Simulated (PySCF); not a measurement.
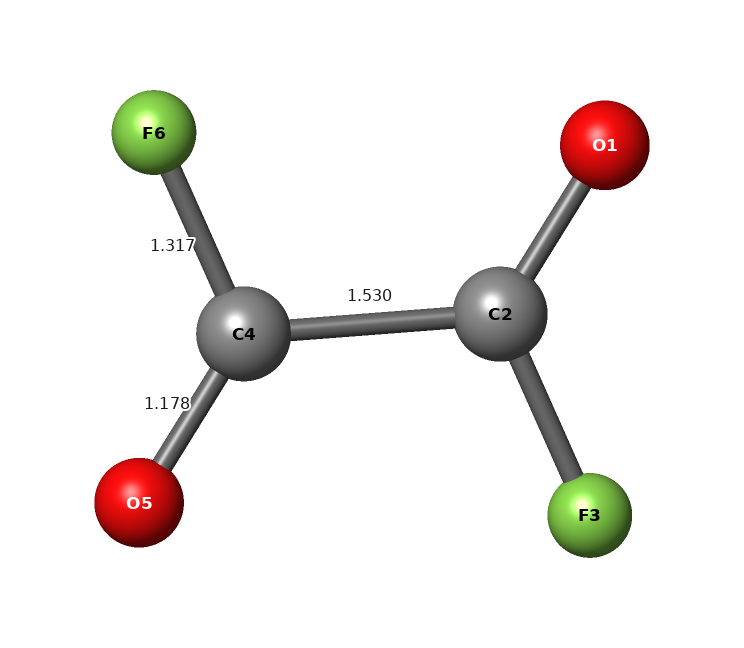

The numbers beside the sticks are distances in Å. Sticks don't show bond order. Computed geometry: PBE0-D3(BJ)/def2-SVP optimisation. No frequency run is at hand to confirm it as a minimum.

Assign a bond order to each marked bond.

Answer. C2–C4 single; C4–O5 double; C4–F6 single.

Write the SMILES.

Answer. O=C(F)C(=O)F

The PBE0-D3(BJ)/def2-SVP geometry optimisation behind this (6 atoms in its input) took 15 s of wall time on one thread (processor not recorded).
